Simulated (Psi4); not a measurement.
# Excited-state calculation, with input and output: CuF2

System: CuF2, multiplicity 2, SMILES [F][Cu][F].
Method: TDHF/pcSseg-2, UHF (Psi4 1.11).

The run did not end well. The geometry comes from this level: GFN2-xTB.

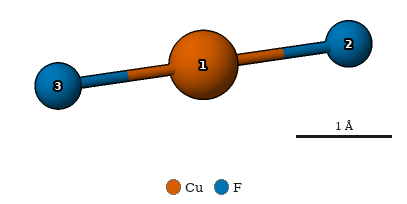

*The input geometry (ball-and-stick view, seen at a tilt; atoms are numbered from 1 in the order of the input). Sticks mark near contacts.*

Bond lengths as drawn: Cu–F 1.70 Å.

Input (calc.in)
```
memory 1600 MB

molecule mol {
  0 2
  Cu     0.00032125     0.00018897    -0.00039684
  F     -0.03129386    -0.03858821     3.21278008
  F      0.03097261     0.03839923    -3.21238323
  units bohr
  symmetry c1
}

set {
  basis        pcSseg-2
  reference    uhf
  scf_type     df
  tdscf_states 3
  tdscf_tda    false
}

energy('td-hf')
```

Hardware: 1 thread of Intel Xeon (Sapphire Rapids), 16 GiB of memory available, shared host.

Run as:
```bash
psi4 calc.in calc.out -n 1
```

Output
```
Psi4 1.11 release

   => Loading Basis Set <=

    Name: PCSSEG-2
    Role: ORBITAL
    Keyword: BASIS

         ---------------------------------------------------------
                                   SCF
                              UHF Reference
                        1 Threads,   1525 MiB Core
         ---------------------------------------------------------

  ==> Geometry <==

    Molecular point group: c1
    Full point group: Cs

    Geometry (in Bohr), charge = 0, multiplicity = 2:

       Center              X                  Y                   Z               Mass
    ------------   -----------------  -----------------  -----------------  -----------------
         CU          -0.000210473173    -0.000224108954    -0.000000000000    62.929597720000
         F            0.046597955985     3.213001385008     0.000000000000    18.998403162730
         F           -0.045900792545    -3.212259054919    -0.000000000000    18.998403162730

  Running in c1 symmetry.

  Rotational constants: A = 8386786.56810  B =      0.15347  C =      0.15347 [cm^-1]
  Rotational constants: A = 251429535997.09695  B =   4601.04363  C =   4601.04354 [MHz]
  Nuclear repulsion =  175.072041537399684

  Charge       = 0
  Multiplicity = 2
  Electrons    = 47
  Nalpha       = 24
  Nbeta        = 23

  ==> Algorithm <==

  SCF Algorithm Type is DF.
  DIIS enabled.
  MOM disabled.
  Fractional occupation disabled.
  Guess Type is SAD.
  Energy threshold   = 1.00e-06
  Density threshold  = 1.00e-06
  Integral threshold = 1.00e-12

  ==> Primary Basis <==

  Basis Set: PCSSEG-2
    Blend: PCSSEG-2
    Number of shells: 45
    Number of basis functions: 145
    Number of Cartesian functions: 171
    Spherical Harmonics?: true
    Max angular momentum: 4

   => Loading Basis Set <=

    Name: (PCSSEG-2 AUX)
    Role: JKFIT
    Keyword: DF_BASIS_SCF

  ==> Integral Setup <==

  DFHelper Memory: AOs need 0.069 GiB; user supplied 1.118 GiB.
  SCF_SUBTYPE=INCORE selected. In-core MEM_DF algorithm will be used.
  Using in-core AOs.

  ==> MemDFJK: Density-Fitted J/K Matrices <==

    J tasked:                   Yes
    K tasked:                   Yes
    wK tasked:                   No
    Memory [MiB]:              1144
    Algorithm:                 Core
    Schwarz Cutoff:           1E-12
    Mask sparsity (%):       6.8870
    Fitting Condition:        1E-10

   => Auxiliary Basis Set <=

  Basis Set: (PCSSEG-2 AUX)
    Blend: DEF2-UNIVERSAL-JKFIT
    Number of shells: 108
    Number of basis functions: 418
    Number of Cartesian functions: 563
    Spherical Harmonics?: true
    Max angular momentum: 6

  Minimum eigenvalue in the overlap matrix is 6.5411971922E-03.
  Reciprocal condition number of the overlap matrix is 1.6135492476E-03.
    Using symmetric orthogonalization.

  ==> Pre-Iterations <==

  SCF Guess: Superposition of Atomic Densities via on-the-fly atomic UHF (no occupation information).

   -------------------------
    Irrep   Nso     Nmo
   -------------------------
     A        145     145
   -------------------------
    Total     145     145
   -------------------------

  ==> Iterations <==

                           Total Energy        Delta E     RMS |[F,P]|

   @DF-UHF iter SAD: -1834.21759856202812   -1.83422e+03   0.00000e+00
   @DF-UHF iter   1: -1835.28848613103310   -1.07089e+00   2.87973e-02 ADIIS/DIIS
   @DF-UHF iter   2: -1807.47778599023854    2.78107e+01   5.68205e-02 ADIIS/DIIS
   @DF-UHF iter   3: -1837.71989706559543   -3.02421e+01   3.99297e-03 ADIIS/DIIS
   @DF-UHF iter   4: -1837.80757855993193   -8.76815e-02   3.62670e-03 ADIIS/DIIS
   @DF-UHF iter   5: -1837.86806306947938   -6.04845e-02   1.74230e-03 ADIIS/DIIS
   @DF-UHF iter   6: -1837.91441315447969   -4.63501e-02   1.34940e-03 ADIIS/DIIS
   @DF-UHF iter   7: -1837.93921725942960   -2.48041e-02   1.16203e-03 ADIIS/DIIS
   @DF-UHF iter   8: -1837.97386800149775   -3.46507e-02   4.84187e-04 ADIIS/DIIS
   @DF-UHF iter   9: -1837.97028572651493    3.58227e-03   6.98654e-04 ADIIS/DIIS
   @DF-UHF iter  10: -1837.97509228251897   -4.80656e-03   2.43201e-04 ADIIS/DIIS
   @DF-UHF iter  11: -1837.97559011822227   -4.97836e-04   3.62734e-05 DIIS
   @DF-UHF iter  12: -1837.97560666367553   -1.65455e-05   1.97618e-05 DIIS
   @DF-UHF iter  13: -1837.97561341988103   -6.75621e-06   5.26261e-06 DIIS
   @DF-UHF iter  14: -1837.97561404237149   -6.22490e-07   4.19184e-06 DIIS
   @DF-UHF iter  15: -1837.97561416212966   -1.19758e-07   2.16069e-06 DIIS
   @DF-UHF iter  16: -1837.97561420863758   -4.65079e-08   3.56756e-07 DIIS
  Energy and wave function converged.

  ==> Post-Iterations <==

   @Spin Contamination Metric:   3.179949256E-03
   @S^2 Expected:                7.500000000E-01
   @S^2 Observed:                7.531799493E-01
   @S   Expected:                5.000000000E-01
   @S   Observed:                5.000000000E-01

    Orbital Energies [Eh]
    ---------------------

    Alpha Occupied:

       1A   -329.084948     2A    -41.145991     3A    -35.962965
       4A    -35.955768     5A    -35.920022     6A    -26.231741
       7A    -26.231632     8A     -5.368921     9A     -3.710684
      10A     -3.708426    11A     -3.624514    12A     -1.522987
      13A     -1.510282    14A     -0.910687    15A     -0.850438
      16A     -0.825245    17A     -0.812358    18A     -0.803565
      19A     -0.616719    20A     -0.610760    21A     -0.606633
      22A     -0.592601    23A     -0.589541    24A     -0.579382

    Alpha Virtual:

      25A      0.051821    26A      0.194105    27A      0.205699
      28A      0.328763    29A      0.391200    30A      0.486001
      31A      0.486287    32A      0.577066    33A      0.589754
      34A      0.595792    35A      0.656233    36A      0.692840
      37A      0.695154    38A      0.750838    39A      0.758159
      40A      0.957201    41A      1.104517    42A      1.264201
      43A      1.608303    44A      1.831285    45A      1.861467
      46A      2.007574    47A      2.035033    48A      2.049773
      49A      2.055144    50A      2.072306    51A      2.122124
      52A      2.137722    53A      2.143318    54A      2.143323
      55A      2.194692    56A      2.194698    57A      2.553220
      58A      2.564573    59A      2.743155    60A      2.838065
      61A      2.963997    62A      2.969846    63A      2.990997
      64A      3.021092    65A      3.026176    66A      3.185613
      67A      3.187559    68A      3.194763    69A      3.194769
      70A      3.427563    71A      3.455511    72A      3.744039
      73A      4.001643    74A      4.639494    75A      4.828852
      76A      4.828870    77A      4.837695    78A      4.837695
      79A      4.838251    80A      4.838251    81A      4.848156
      82A      4.848162    83A      4.926752    84A      4.981766
      85A      4.988489    86A      5.106358    87A      5.115487
      88A      5.116343    89A      5.358618    90A      5.730698
      91A      6.916753    92A      6.916963    93A      7.071385
      94A      7.136192    95A      7.492199    96A      8.151204
      97A      8.151209    98A      8.167269    99A      8.167274
     100A      8.256701   101A      8.261367   102A      8.346722
     103A      8.351480   104A      8.547356   105A      8.674252
     106A      9.644439   107A      9.709437   108A     10.193968
     109A     10.195519   110A     10.197068   111A     10.200633
     112A     10.222088   113A     10.222109   114A     10.255966
     115A     10.309113   116A     10.376926   117A     10.453551
     118A     10.956354   119A     10.960787   120A     10.967285
     121A     10.972792   122A     11.443691   123A     11.869890
     124A     12.836446   125A     12.837885   126A     12.868028
     127A     12.868189   128A     12.964373   129A     13.045618
     130A     13.611082   131A     35.483108   132A     35.552383
     133A     36.096252   134A     44.219138   135A     44.221894
     136A     44.229669   137A     44.232428   138A     44.452108
     139A     44.628914   140A    114.357390   141A    114.406571
     142A    114.820226   143A    394.128313   144A    394.150352
     145A    394.519199

    Beta Occupied:

       1A   -329.084631     2A    -41.102332     3A    -35.908546
       4A    -35.906346     5A    -35.898657     6A    -26.229649
       7A    -26.229546     8A     -5.263324     9A     -3.594660
      10A     -3.536341    11A     -3.533367    12A     -1.517276
      13A     -1.504236    14A     -0.830405    15A     -0.782802
      16A     -0.763202    17A     -0.749238    18A     -0.614548
      19A     -0.604944    20A     -0.599268    21A     -0.590937
      22A     -0.581573    23A     -0.571876

    Beta Virtual:

      24A      0.053973    25A      0.168801    26A      0.200095
      27A      0.203530    28A      0.333077    29A      0.393084
      30A      0.488164    31A      0.488463    32A      0.579799
      33A      0.596892    34A      0.615147    35A      0.657734
      36A      0.695315    37A      0.695929    38A      0.759781
      39A      0.794809    40A      0.957031    41A      1.110050
      42A      1.265112    43A      1.627473    44A      1.860944
      45A      1.865736    46A      2.043567    47A      2.058365
      48A      2.067462    49A      2.084094    50A      2.102796
      51A      2.133012    52A      2.137957    53A      2.145422
      54A      2.145427    55A      2.196485    56A      2.196487
      57A      2.567224    58A      2.584842    59A      2.751777
      60A      2.839857    61A      2.970804    62A      2.975462
      63A      3.010723    64A      3.027564    65A      3.033263
      66A      3.201120    67A      3.201138    68A      3.238022
      69A      3.238454    70A      3.459538    71A      3.481439
      72A      3.756095    73A      4.014339    74A      4.649360
      75A      4.829479    76A      4.829488    77A      4.838904
      78A      4.838904    79A      4.839463    80A      4.839463
      81A      4.849992    82A      4.850001    83A      4.930357
      84A      4.989646    85A      4.992107    86A      5.116914
      87A      5.117618    88A      5.119837    89A      5.369609
      90A      5.742539    91A      6.938902    92A      6.939323
      93A      7.156827    94A      7.224792    95A      7.508942
      96A      8.155925    97A      8.155925    98A      8.171937
      99A      8.171937   100A      8.262286   101A      8.262996
     102A      8.352312   103A      8.353200   104A      8.554861
     105A      8.678202   106A      9.688901   107A      9.720920
     108A     10.227795   109A     10.227808   110A     10.240610
     111A     10.240670   112A     10.248579   113A     10.248663
     114A     10.310554   115A     10.317568   116A     10.405328
     117A     10.472249   118A     10.961906   119A     10.962605
     120A     10.974069   121A     10.974091   122A     11.459769
     123A     11.876357   124A     12.895212   125A     12.895638
     126A     12.960298   127A     12.960423   128A     13.069511
     129A     13.123524   130A     13.668687   131A     35.516796
     132A     35.562371   133A     36.129280   134A     44.221118
     135A     44.222117   136A     44.231648   137A     44.232651
     138A     44.452233   139A     44.628992   140A    114.369900
     141A    114.409672   142A    114.832606   143A    394.131224
     144A    394.151006   145A    394.522080

    Final Occupation by Irrep:
              A
    DOCC [    23 ]
    SOCC [     1 ]
    NA   [    24 ]
    NB   [    23 ]

  @DF-UHF Final Energy: -1837.97561420863758

   => Energetics <=

    Nuclear Repulsion Energy =            175.0720415373996843
    One-Electron Energy =               -2912.3203350126805162
    Two-Electron Energy =                 899.2726792666430811
    Total Energy =                      -1837.9756142086375803

  UHF NO Occupations:
  HONO-2 :   22  A 1.9996041
  HONO-1 :   23  A 1.9995600
  HONO-0 :   24  A 1.0000000
  LUNO+0 :   25  A 0.0004400
  LUNO+1 :   26  A 0.0003959
  LUNO+2 :   27  A 0.0001574
  LUNO+3 :   28  A 0.0001471

Computation Completed

Properties will be evaluated at   0.000000,   0.000000,   0.000000 [a0]

Properties computed using the SCF density matrix

 Multipole Moments:

 ------------------------------------------------------------------------------------
     Multipole            Electronic (a.u.)      Nuclear  (a.u.)        Total (a.u.)
 ------------------------------------------------------------------------------------

 L = 1.  Multiply by 2.5417464519 to convert [e a0] to [Debye]
 Dipole X            :         -0.0008937            0.0001707           -0.0007229
 Dipole Y            :         -0.0013569            0.0001818           -0.0011751
 Dipole Z            :         -0.0000207            0.0000000           -0.0000207
 Magnitude           :                                                    0.0013799

 ------------------------------------------------------------------------------------

	total time  =          2 seconds =       0.03 minutes

******************************************************************************************
**********                               WARNING                                **********
**********       The names of excited state variables changed between 1.5       **********
**********     and 1.6. For a quick solution, remove the symmetry specifier     **********
**********   from the variable name. For full details, see 'Notes on Psivars'   **********
**********                        in the documentation.                         **********
******************************************************************************************

         ---------------------------------------------------------
                         TDSCF excitation energies
         ---------------------------------------------------------

  ==> Options <==

     Residual threshold  : 1.0000e-04
     Initial guess       : denominators
     Reference           : UHF
     Solver type         : RPA (Hamiltonian)

  ==> Requested Excitations <==

      3 singlet states with A symmetry

  ==> Seeking the lowest 3 singlet states with A symmetry

                        Generalized Hamiltonian Solver

  ==> Options <==

    Max number of iterations        = 60
    Eigenvector tolerance           = 1.0000e-04
    Max number of expansion vectors = 600

  => Iterations <=
                              Max[D[value]]     Max[|R|]   # vectors
  HamiltonianSolver iter   1:   3.88997e-01  3.14964e-01     12
  HamiltonianSolver iter   2:   6.21023e-02  2.19550e-01     18
  HamiltonianSolver iter   3:   6.87705e-03  1.02198e-01     24
  HamiltonianSolver iter   4:   1.37960e-03  5.60607e-02     30
  HamiltonianSolver iter   5:   9.30607e-02  1.11307e+00     36
  HamiltonianSolver iter   6:   1.74040e-01  2.35803e-01     42
  HamiltonianSolver iter   7:   4.33555e-03  3.00310e-02     48
  HamiltonianSolver iter   8:   7.54151e-05  4.80323e-03     54
  HamiltonianSolver iter   9:   1.38927e-06  3.27421e-03     60
  HamiltonianSolver iter  10:   2.69181e-01  1.08066e+00     66

RuntimeError: The H2 matrix is not Positive Definite. This means the reference state is not stable.

Printing out the relevant lines from the Psithon --> Python processed input file:
    core.set_global_option("BASIS", "pcSseg-2")
    core.set_global_option("REFERENCE", "uhf")
    core.set_global_option("SCF_TYPE", "df")
    core.set_global_option("TDSCF_STATES", 3)
    core.set_global_option("TDSCF_TDA", "false")
--> energy('td-hf')

!----------------------------------------------------------------------------------!
!                                                                                  !
!  The H2 matrix is not Positive Definite. This means the reference state is not   !
!     stable.                                                                      !
!                                                                                  !
!----------------------------------------------------------------------------------!

    Psi4 run time: 0:00:10.99
```

Outcome

```json
{"quantity": "outcome", "value": "ended with an error"}
{"quantity": "wall time", "value": "12 s"}
{"quantity": "peak memory", "value": "0.33 GiB"}
```

Diagnosis

The run ended with an error: “The H2 matrix is not Positive Definite. This means the reference state is not stable.”
